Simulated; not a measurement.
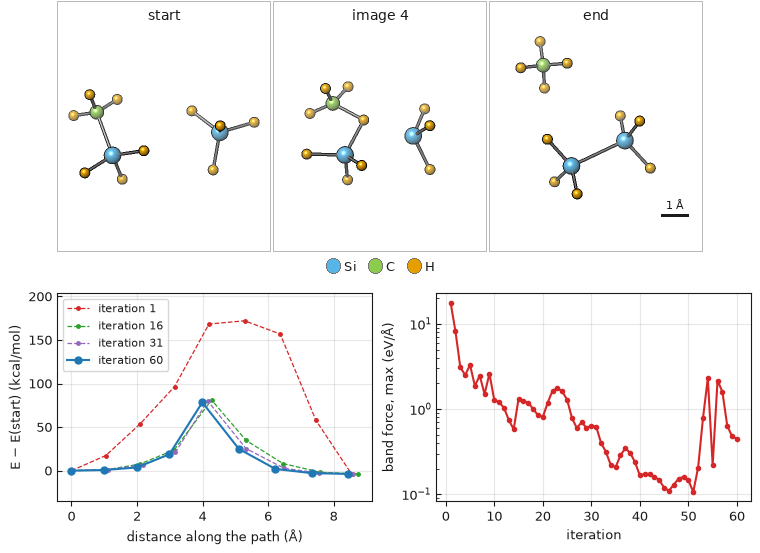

NEB run on CH₁₀Si₂, made up at the start of CH6Si and SiH4. Images are numbered from 0 (start) to 8 (end). The plot follows the band through its iterations. The picture is a ball-and-stick view, seen at a tilt.

All numbers below come from RKS PBE0/def2-SVP. Settings: 7 movable images; climbing image; force threshold 0.05 eV/Å; iteration limit 60; optimiser FIRE; starting path through a guess of the saddle point.

**Judge this run.**

The result isn't final. The band hadn't converged when the run stopped after 60 iterations. The largest component of the band force went from 18 to 0.45 eV/Å. The barrier read from it is provisional, though the highest image hardly moved in the last two iterations. The first iteration put the highest image at 172.1 kcal/mol. Forward barrier 78.4 kcal/mol, backward barrier 82.1 kcal/mol, with image 4 at the top; the reaction energy is −3.7 kcal/mol.

Limits of the set-up: the start holds two separate molecules, 2.9 Å apart at their closest, whose relative position is a soft coordinate and is computed without a dispersion correction.

Time and hardware: the PBE0/def2-SVP path search behind this (13 atoms in its input) lasted 11 min of wall time on 2 threads of Arm Neoverse V2, with a peak memory of 0.22 GiB. The command was `dft run input.yaml --threads 2 --pin off --max-ram 3072MiB --backend cpu --events-out ev --progress --plain --runs-dir out`. The host was shared, and the program was a development build.
